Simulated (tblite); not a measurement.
# C₆H₈O₂SSi: geometry relaxation (part 2 of 4)

The same run, continued: C₆H₈O₂SSi; GFN2-xTB geometry optimisation, gas phase (tblite 0.8.0). It belongs to a series of runs on one base structure; here: H on C replaced by 2-furyl.

Geometry of the input (Å):
```
C  2.9534  0.4721  -0.0704
C  2.1274  1.4461  0.4890
O  0.8834  1.0307  0.3851
C  0.8437  -0.1238  -0.2347
C  -0.3545  -0.9382  -0.5486
C  -1.3299  -0.2008  -1.4499
O  -1.8754  0.8497  -0.7554
Si -2.8400  0.0766  0.4691
S  -1.2908  -1.3642  0.9466
C  2.1317  -0.5418  -0.5350
H  4.0381  0.4881  -0.1473
H  2.4703  2.3754  0.9648
H  -0.1280  -1.8814  -1.0591
H  -0.7482  0.2114  -2.3051
H  -2.1592  -0.8235  -1.8018
H  -3.1774  0.9491  1.5899
H  -3.9863  -0.5484  -0.1672
H  2.4331  -1.4707  -1.0463
```

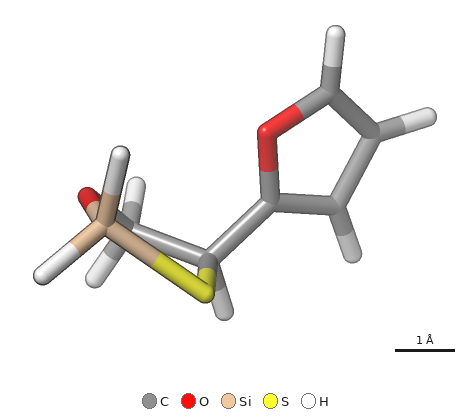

The geometry at step 38 of the log (stick view, seen at a tilt).

Trajectory as extended XYZ, continued
```
18
Properties=species:S:1:pos:R:3:forces:R:3 step=25 energy=-819.17550
C     2.9606    0.4822   -0.0537   -0.0330  -0.0250   0.0350
C     2.0856    1.3798    0.4765   -0.0070  -0.0180   0.0060
O     0.8217    0.9410    0.3569    0.0660  -0.0230  -0.0370
C     0.8715   -0.2604   -0.2550    0.0090   0.0260  -0.0240
C    -0.3947   -0.9634   -0.5887    0.0320  -0.0190   0.0090
C    -1.2938   -0.1443   -1.5366   -0.0050  -0.0230   0.0060
O    -2.2121    0.6478   -0.8525    0.0420  -0.0050  -0.0110
Si   -2.8421    0.0956    0.5391   -0.0110   0.1070  -0.0580
S    -1.3504   -1.3835    0.9306    0.0770  -0.1090   0.0450
C     2.1695   -0.5954   -0.5276    0.0190   0.0730   0.0120
H     4.0295    0.5726   -0.1026   -0.1200  -0.0290   0.0140
H     2.2315    2.3292    0.9565   -0.0140  -0.0570  -0.0430
H    -0.1411   -1.9196   -1.0472    0.0230  -0.0050  -0.0350
H    -0.6633    0.5122   -2.1454   -0.0590   0.0190  -0.0170
H    -1.8430   -0.8239   -2.1980    0.0400  -0.0340  -0.0170
H    -2.8577    1.2324    1.4288    0.0410   0.0310   0.0650
H    -4.1026   -0.6064    0.3485   -0.0210   0.0020  -0.0020
H     2.5220   -1.4897   -1.0062   -0.0770   0.0900   0.0510
18
Properties=species:S:1:pos:R:3:forces:R:3 step=27 energy=-819.17933
C     2.9563    0.4828   -0.0503   -0.0330  -0.0270   0.0300
C     2.0790    1.3797    0.4758    0.0150  -0.0050   0.0170
O     0.8159    0.9428    0.3526    0.0240  -0.0090  -0.0240
C     0.8678   -0.2578   -0.2582    0.0050  -0.0040  -0.0160
C    -0.3923   -0.9689   -0.5939    0.0170   0.0080   0.0070
C    -1.2901   -0.1483   -1.5424    0.0000  -0.0130  -0.0170
O    -2.2167    0.6389   -0.8630    0.0440  -0.0050   0.0000
Si   -2.8332    0.1068    0.5403   -0.0210  -0.0320   0.0300
S    -1.3467   -1.3928    0.9231   -0.0220  -0.0020   0.0400
C     2.1658   -0.5921   -0.5262   -0.0140   0.0140  -0.0090
H     4.0245    0.5692   -0.0958   -0.0820  -0.0100   0.0170
H     2.2232    2.3264    0.9572   -0.0010   0.0120  -0.0130
H    -0.1309   -1.9257   -1.0487    0.0010   0.0330  -0.0470
H    -0.6611    0.5195   -2.1411   -0.0440  -0.0160  -0.0280
H    -1.8298   -0.8267   -2.2129    0.0250  -0.0230  -0.0110
H    -2.8505    1.2416    1.4372    0.0760  -0.0070   0.0070
H    -4.0975   -0.6003    0.3737    0.0190   0.0360  -0.0090
H     2.5077   -1.4889   -1.0039   -0.0100   0.0490   0.0260
18
Properties=species:S:1:pos:R:3:forces:R:3 step=29 energy=-819.18067
C     2.9532    0.4815   -0.0471   -0.0100   0.0000   0.0180
C     2.0772    1.3791    0.4770   -0.0190   0.0100   0.0170
O     0.8151    0.9424    0.3501   -0.0500   0.0280   0.0100
C     0.8668   -0.2575   -0.2601   -0.0240   0.0110   0.0040
C    -0.3911   -0.9705   -0.5953   -0.0210   0.0060  -0.0040
C    -1.2888   -0.1503   -1.5447   -0.0020  -0.0040  -0.0160
O    -2.2169    0.6355   -0.8654    0.0100  -0.0230   0.0230
Si   -2.8317    0.1086    0.5417    0.0200  -0.0300   0.0280
S    -1.3463   -1.3957    0.9237   -0.0190   0.0300  -0.0080
C     2.1643   -0.5900   -0.5260   -0.0280  -0.0260  -0.0050
H     4.0183    0.5678   -0.0930    0.0300  -0.0040   0.0180
H     2.2206    2.3260    0.9561    0.0030   0.0370   0.0060
H    -0.1287   -1.9260   -1.0527   -0.0010   0.0320  -0.0270
H    -0.6624    0.5221   -2.1413   -0.0280  -0.0310  -0.0220
H    -1.8235   -0.8291   -2.2194    0.0110  -0.0100   0.0100
H    -2.8417    1.2453    1.4390    0.0750  -0.0310  -0.0160
H    -4.0973   -0.5975    0.3823    0.0190   0.0400  -0.0120
H     2.5040   -1.4854   -1.0013    0.0350  -0.0360  -0.0230
18
Properties=species:S:1:pos:R:3:forces:R:3 step=31 energy=-819.18254
C     2.9480    0.4799   -0.0416    0.0100   0.0240  -0.0050
C     2.0736    1.3798    0.4801   -0.0410   0.0150   0.0010
O     0.8105    0.9453    0.3475   -0.0430   0.0250   0.0270
C     0.8629   -0.2552   -0.2621   -0.0240   0.0220   0.0210
C    -0.3914   -0.9718   -0.5973   -0.0340   0.0070  -0.0160
C    -1.2879   -0.1538   -1.5476   -0.0310   0.0100   0.0050
O    -2.2140    0.6310   -0.8655   -0.0410  -0.0170   0.0210
Si   -2.8269    0.1076    0.5450    0.0480   0.0320  -0.0220
S    -1.3469   -1.3970    0.9240    0.0460  -0.0210  -0.0420
C     2.1595   -0.5888   -0.5262    0.0040  -0.0230   0.0240
H     4.0124    0.5651   -0.0878    0.0640  -0.0030   0.0250
H     2.2197    2.3289    0.9555   -0.0140   0.0090   0.0040
H    -0.1259   -1.9232   -1.0608    0.0000   0.0070   0.0100
H    -0.6651    0.5197   -2.1455    0.0060  -0.0150  -0.0210
H    -1.8179   -0.8330   -2.2251   -0.0300  -0.0150   0.0230
H    -2.8259    1.2448    1.4408    0.0710  -0.0180  -0.0060
H    -4.0948   -0.5896    0.3899   -0.0230   0.0150  -0.0170
H     2.5013   -1.4835   -0.9999    0.0330  -0.0540  -0.0330
18
Properties=species:S:1:pos:R:3:forces:R:3 step=33 energy=-819.18456
C     2.9413    0.4794   -0.0348    0.0120   0.0230  -0.0190
C     2.0655    1.3815    0.4833   -0.0040   0.0050  -0.0190
O     0.8010    0.9500    0.3452    0.0290  -0.0240   0.0080
C     0.8564   -0.2513   -0.2639    0.0160  -0.0060   0.0120
C    -0.3931   -0.9733   -0.6018    0.0020   0.0130  -0.0270
C    -1.2879   -0.1581   -1.5530   -0.0460   0.0210  -0.0060
O    -2.2154    0.6222   -0.8684   -0.0600   0.0100  -0.0360
Si   -2.8168    0.1094    0.5496    0.0120   0.0270  -0.0250
S    -1.3449   -1.4020    0.9194    0.0570  -0.0580  -0.0410
C     2.1531   -0.5891   -0.5244    0.0330   0.0110   0.0460
H     4.0078    0.5614   -0.0776    0.0000   0.0030   0.0340
H     2.2140    2.3329    0.9556   -0.0280  -0.0240  -0.0030
H    -0.1202   -1.9201   -1.0695   -0.0050  -0.0200   0.0280
H    -0.6677    0.5188   -2.1504    0.0140  -0.0160  -0.0030
H    -1.8094   -0.8396   -2.2353   -0.0720   0.0020   0.0440
H    -2.7985    1.2466    1.4442    0.0700  -0.0050   0.0020
H    -4.0916   -0.5773    0.4052   -0.0230   0.0130  -0.0120
H     2.4976   -1.4851   -0.9999   -0.0080   0.0230   0.0160
18
Properties=species:S:1:pos:R:3:forces:R:3 step=34 energy=-819.18589
C     2.9375    0.4798   -0.0310    0.0110   0.0140  -0.0150
C     2.0602    1.3827    0.4847    0.0250  -0.0010  -0.0250
O     0.7954    0.9523    0.3441    0.0570  -0.0460  -0.0070
C     0.8528   -0.2491   -0.2646    0.0370  -0.0270  -0.0030
C    -0.3942   -0.9736   -0.6054    0.0300   0.0110  -0.0270
C    -1.2893   -0.1602   -1.5568   -0.0320   0.0130  -0.0130
O    -2.2185    0.6166   -0.8714   -0.0550   0.0270  -0.0710
Si   -2.8099    0.1113    0.5522   -0.0120  -0.0100  -0.0070
S    -1.3420   -1.4070    0.9150    0.0250  -0.0490  -0.0330
C     2.1501   -0.5895   -0.5220    0.0350   0.0270   0.0400
H     4.0053    0.5593   -0.0699   -0.0350   0.0100   0.0340
H     2.2087    2.3348    0.9557   -0.0290  -0.0270  -0.0010
H    -0.1163   -1.9183   -1.0738   -0.0090  -0.0300   0.0230
H    -0.6697    0.5183   -2.1537    0.0070  -0.0200   0.0060
H    -1.8057   -0.8443   -2.2405   -0.0910   0.0160   0.0490
H    -2.7784    1.2479    1.4469    0.0680   0.0000   0.0050
H    -4.0898   -0.5688    0.4140   -0.0070   0.0210  -0.0040
H     2.4951   -1.4858   -0.9998   -0.0270   0.0690   0.0480
18
Properties=species:S:1:pos:R:3:forces:R:3 step=36 energy=-819.19073
C     2.9254    0.4824   -0.0178    0.0210  -0.0100   0.0220
C     2.0436    1.3869    0.4885    0.0720  -0.0100  -0.0180
O     0.7797    0.9576    0.3400    0.0650  -0.0550  -0.0380
C     0.8427   -0.2435   -0.2674    0.0650  -0.0520  -0.0450
C    -0.3965   -0.9736   -0.6202    0.0790  -0.0180  -0.0030
C    -1.2973   -0.1667   -1.5703    0.0340  -0.0390  -0.0130
O    -2.2338    0.5998   -0.8850   -0.0150   0.0420  -0.1010
Si   -2.7862    0.1158    0.5603   -0.0470  -0.0770   0.0170
S    -1.3312   -1.4270    0.8976   -0.1060   0.0100  -0.0170
C     2.1418   -0.5887   -0.5105    0.0210   0.0460  -0.0180
H     3.9949    0.5528   -0.0398   -0.0560   0.0390   0.0220
H     2.1890    2.3407    0.9554   -0.0220  -0.0040   0.0160
H    -0.1044   -1.9134   -1.0889   -0.0160  -0.0420  -0.0110
H    -0.6774    0.5129   -2.1670   -0.0300  -0.0100   0.0160
H    -1.8022   -0.8603   -2.2529   -0.1260   0.0440   0.0370
H    -2.6983    1.2502    1.4550    0.0510  -0.0060   0.0070
H    -4.0849   -0.5364    0.4418    0.0440   0.0380   0.0300
H     2.4866   -1.4831   -0.9953   -0.0330   0.1030   0.0980
18
Properties=species:S:1:pos:R:3:forces:R:3 step=38 energy=-819.19683
C     2.9126    0.4862    0.0002    0.0340  -0.0100   0.0610
C     2.0272    1.3927    0.4930    0.0240   0.0000   0.0160
O     0.7650    0.9623    0.3333   -0.0010   0.0100  -0.0400
C     0.8333   -0.2383   -0.2728    0.0280  -0.0070  -0.0510
C    -0.3965   -0.9747   -0.6394    0.0330  -0.0580   0.0330
C    -1.3081   -0.1766   -1.5860    0.0530  -0.0710   0.0080
O    -2.2527    0.5834   -0.9036    0.0580   0.0050  -0.0060
Si   -2.7577    0.1169    0.5678   -0.0270   0.0090  -0.0250
S    -1.3233   -1.4513    0.8750   -0.1650   0.0290  -0.0230
C     2.1337   -0.5833   -0.4962    0.0190   0.0280  -0.0740
H     3.9801    0.5474   -0.0002    0.0400   0.0660  -0.0010
H     2.1670    2.3481    0.9561   -0.0180   0.0220   0.0370
H    -0.0930   -1.9097   -1.1103   -0.0080  -0.0380  -0.0350
H    -0.6877    0.4983   -2.1865   -0.0660   0.0290  -0.0020
H    -1.8148   -0.8759   -2.2597   -0.1040   0.0220  -0.0060
H    -2.5930    1.2455    1.4627    0.0160  -0.0310  -0.0030
H    -4.0775   -0.4920    0.4732    0.0430   0.0230   0.0600
H     2.4766   -1.4725   -0.9830    0.0410  -0.0280   0.0520
18
Properties=species:S:1:pos:R:3:forces:R:3 step=40 energy=-819.20298
C     2.9029    0.4894    0.0212    0.0240   0.0220   0.0350
C     2.0133    1.3987    0.4985   -0.0550   0.0060   0.0390
O     0.7521    0.9677    0.3230   -0.0380   0.0510  -0.0280
C     0.8260   -0.2336   -0.2818   -0.0200   0.0360  -0.0190
C    -0.3948   -0.9811   -0.6558   -0.0590  -0.0460   0.0040
C    -1.3146   -0.1910   -1.6005   -0.0300  -0.0210   0.0000
O    -2.2653    0.5679   -0.9214    0.1000  -0.0210   0.1170
Si   -2.7324    0.1196    0.5715    0.0040   0.1550  -0.0740
S    -1.3287   -1.4725    0.8519   -0.0670  -0.0400  -0.0440
C     2.1281   -0.5751   -0.4883    0.0430  -0.0110  -0.0420
H     3.9687    0.5481    0.0367    0.1000   0.0670  -0.0070
H     2.1468    2.3561    0.9602   -0.0230   0.0030   0.0350
H    -0.0838   -1.9107   -1.1333    0.0060  -0.0260  -0.0060
H    -0.6983    0.4846   -2.2038   -0.0700   0.0280  -0.0230
H    -1.8356   -0.8857   -2.2684   -0.0060  -0.0230  -0.0150
H    -2.4958    1.2372    1.4672   -0.0140  -0.0370  -0.0150
H    -4.0677   -0.4486    0.5131   -0.0110   0.0000   0.0600
H     2.4703   -1.4645   -0.9665    0.1150  -0.1430  -0.0160
18
Properties=species:S:1:pos:R:3:forces:R:3 step=42 energy=-819.21130
C     2.8901    0.4946    0.0540   -0.0260   0.0350  -0.0440
C     1.9897    1.4068    0.5085   -0.0730  -0.0090   0.0190
O     0.7302    0.9784    0.3039   -0.0080  -0.0100  -0.0280
C     0.8148   -0.2258   -0.2976   -0.0160  -0.0020  -0.0030
C    -0.3955   -0.9935   -0.6792   -0.0630   0.0180  -0.0670
C    -1.3247   -0.2141   -1.6234   -0.0940   0.0550  -0.0070
O    -2.2771    0.5429   -0.9414    0.0860   0.0370   0.1270
Si   -2.6953    0.1351    0.5748    0.0210   0.1420  -0.0020
S    -1.3455   -1.5071    0.8137    0.0610  -0.0700  -0.0780
C     2.1222   -0.5653   -0.4813    0.0410  -0.0480   0.0560
H     3.9580    0.5553    0.0908   -0.0040   0.0480  -0.0060
H     2.1108    2.3676    0.9701   -0.0170  -0.0480   0.0190
H    -0.0665   -1.9137   -1.1652   -0.0050  -0.0080   0.0390
H    -0.7206    0.4705   -2.2292   -0.0430  -0.0160  -0.0420
H    -1.8606   -0.9029   -2.2874    0.0950  -0.0530   0.0110
H    -2.3571    1.2255    1.4741   -0.0440  -0.0200  -0.0410
H    -4.0494   -0.3837    0.5816   -0.0310   0.0150   0.0470
H     2.4677   -1.4642   -0.9432    0.1210  -0.0680  -0.0010
18
Properties=species:S:1:pos:R:3:forces:R:3 step=44 energy=-819.21545
C     2.8855    0.4992    0.0678   -0.0500  -0.0060  -0.0560
C     1.9764    1.4088    0.5144   -0.0110  -0.0160  -0.0370
O     0.7206    0.9820    0.2906   -0.0190  -0.0950  -0.0180
C     0.8115   -0.2247   -0.3072    0.0230  -0.0640  -0.0230
C    -0.3995   -0.9979   -0.6931    0.0570   0.0530  -0.0500
C    -1.3362   -0.2225   -1.6339    0.0180   0.0290   0.0080
O    -2.2756    0.5364   -0.9389    0.0610   0.1520  -0.1770
Si   -2.6784    0.1520    0.5768    0.0260  -0.1690   0.1470
S    -1.3601   -1.5272    0.7881    0.0820  -0.0080  -0.0680
C     2.1244   -0.5649   -0.4773   -0.0040  -0.0460   0.0800
H     3.9561    0.5672    0.1169   -0.1320   0.0190  -0.0100
H     2.0875    2.3702    0.9783   -0.0010  -0.0610   0.0070
H    -0.0572   -1.9146   -1.1759   -0.0390  -0.0120   0.0060
H    -0.7424    0.4638   -2.2475   -0.0120  -0.0260  -0.0430
H    -1.8715   -0.9171   -2.2927    0.0480  -0.0210   0.0440
H    -2.2930    1.2151    1.4744   -0.0060   0.1390   0.0720
H    -4.0362   -0.3482    0.6132   -0.0850   0.0160   0.0440
H     2.4796   -1.4713   -0.9304    0.0420   0.1140   0.0740
18
Properties=species:S:1:pos:R:3:forces:R:3 step=45 energy=-819.21882
C     2.8773    0.5012    0.0768   -0.0510  -0.0080  -0.0300
C     1.9643    1.4101    0.5175   -0.0040  -0.0270  -0.0510
O     0.7103    0.9822    0.2847   -0.0130  -0.0880  -0.0150
C     0.8065   -0.2246   -0.3117    0.0420  -0.0720  -0.0290
C    -0.4009   -1.0001   -0.7043    0.0800   0.0330  -0.0310
C    -1.3401   -0.2265   -1.6437    0.0500   0.0190   0.0140
O    -2.2852    0.5247   -0.9480    0.0080   0.1040  -0.0440
Si   -2.6650    0.1556    0.5831    0.0210  -0.1170   0.0860
S    -1.3583   -1.5395    0.7743    0.0310   0.0350  -0.0560
C     2.1212   -0.5651   -0.4704   -0.0260  -0.0280   0.0560
H     3.9474    0.5686    0.1354   -0.1310   0.0240  -0.0150
H     2.0724    2.3721    0.9802   -0.0040  -0.0520   0.0130
H    -0.0528   -1.9149   -1.1868   -0.0430  -0.0080  -0.0080
H    -0.7466    0.4645   -2.2533   -0.0260  -0.0260  -0.0370
H    -1.8650   -0.9248   -2.3078    0.0200   0.0080   0.0600
H    -2.2400    1.2203    1.4736   -0.0560   0.0260  -0.0230
H    -4.0351   -0.3276    0.6472    0.0650   0.0700   0.0310
H     2.4810   -1.4697   -0.9230    0.0390   0.1070   0.0790
18
Properties=species:S:1:pos:R:3:forces:R:3 step=47 energy=-819.22603
C     2.8666    0.5052    0.0842   -0.0260  -0.0110   0.0460
C     1.9499    1.4101    0.5188   -0.0400  -0.0020  -0.0440
O     0.6999    0.9773    0.2760   -0.0490  -0.0050   0.0100
C     0.8044   -0.2285   -0.3193    0.0160  -0.0280   0.0070
C    -0.3989   -1.0000   -0.7206    0.0260  -0.0380   0.0240
C    -1.3472   -0.2285   -1.6494    0.0740   0.0050   0.0020
O    -2.2826    0.5304   -0.9483    0.0050   0.0160   0.0520
Si   -2.6486    0.1555    0.5905    0.0540  -0.0290  -0.0370
S    -1.3554   -1.5521    0.7518   -0.0220   0.0160   0.0280
C     2.1203   -0.5667   -0.4575   -0.0080  -0.0090  -0.0410
H     3.9322    0.5761    0.1533    0.0050   0.0260  -0.0140
H     2.0606    2.3690    0.9846   -0.0460  -0.0050   0.0190
H    -0.0539   -1.9166   -1.2002   -0.0140  -0.0010  -0.0630
H    -0.7614    0.4528   -2.2732    0.0130   0.0400  -0.0570
H    -1.8717   -0.9356   -2.3019   -0.0630   0.0040   0.0400
H    -2.1897    1.2161    1.4712   -0.0720   0.0030  -0.0180
H    -4.0290   -0.2964    0.6700    0.0980   0.0540   0.0280
H     2.4957   -1.4618   -0.9064    0.0490  -0.0380   0.0190
18
Properties=species:S:1:pos:R:3:forces:R:3 step=49 energy=-819.23254
C     2.8486    0.5124    0.1084   -0.0070   0.0020   0.0550
C     1.9213    1.4148    0.5221   -0.0460   0.0100  -0.0210
O     0.6778    0.9771    0.2547   -0.0280   0.0000   0.0190
C     0.7993   -0.2301   -0.3367   -0.0080  -0.0290   0.0520
C    -0.3951   -1.0076   -0.7493   -0.0380  -0.0540   0.0220
C    -1.3584   -0.2415   -1.6634    0.0280   0.0360  -0.0410
O    -2.2680    0.5392   -0.9481    0.0350  -0.0210   0.0270
Si   -2.6079    0.1643    0.5964    0.0820   0.0080  -0.0340
S    -1.3659   -1.5834    0.7054    0.0110   0.0010   0.1000
C     2.1189   -0.5646   -0.4430    0.0140   0.0050  -0.0560
H     3.9112    0.5941    0.1957    0.0400   0.0040  -0.0060
H     2.0308    2.3682    0.9992   -0.1000   0.0140  -0.0070
H    -0.0467   -1.9211   -1.2314    0.0100   0.0150  -0.0960
H    -0.7951    0.4254   -2.3201    0.0750   0.0560  -0.0560
H    -1.9068   -0.9568   -2.2866   -0.0770  -0.0010   0.0420
H    -2.0905    1.1966    1.4759   -0.0510   0.0330   0.0080
H    -4.0010   -0.2231    0.7172    0.0490   0.0030   0.0110
H     2.5185   -1.4574   -0.8729    0.0130  -0.0820  -0.0190
18
Properties=species:S:1:pos:R:3:forces:R:3 step=51 energy=-819.23701
C     2.8319    0.5175    0.1313    0.0060   0.0160  -0.0100
C     1.8952    1.4207    0.5228   -0.0110  -0.0190   0.0220
O     0.6569    0.9791    0.2374    0.0210  -0.0600   0.0050
C     0.7928   -0.2309   -0.3482   -0.0090  -0.0600   0.0380
C    -0.3928   -1.0176   -0.7714   -0.0400  -0.0180  -0.0310
C    -1.3636   -0.2525   -1.6784   -0.0300   0.0260  -0.0330
O    -2.2490    0.5456   -0.9492    0.0530   0.0060   0.0080
Si   -2.5660    0.1721    0.5995    0.0170   0.0220   0.0130
S    -1.3734   -1.6106    0.6729    0.0640   0.0230   0.0770
C     2.1157   -0.5619   -0.4356    0.0160   0.0050   0.0120
H     3.8940    0.6066    0.2310   -0.0030  -0.0080   0.0030
H     2.0010    2.3689    1.0118   -0.1300   0.0160  -0.0380
H    -0.0358   -1.9233   -1.2630    0.0020   0.0270  -0.0700
H    -0.8162    0.4023   -2.3626    0.0730   0.0010  -0.0050
H    -1.9405   -0.9728   -2.2714   -0.0250   0.0210   0.0300
H    -2.0205    1.1818    1.4862   -0.0010   0.0520   0.0070
H    -3.9686   -0.1598    0.7579    0.0370  -0.0370  -0.0190
H     2.5302   -1.4588   -0.8474   -0.0390  -0.0150  -0.0110
```

Cost: the GFN2-xTB geometry optimisation behind this (18 atoms in its input) took 1.4 s on one thread of Arm Neoverse N1, with a peak memory of 0.18 GiB. The host was shared with other jobs.
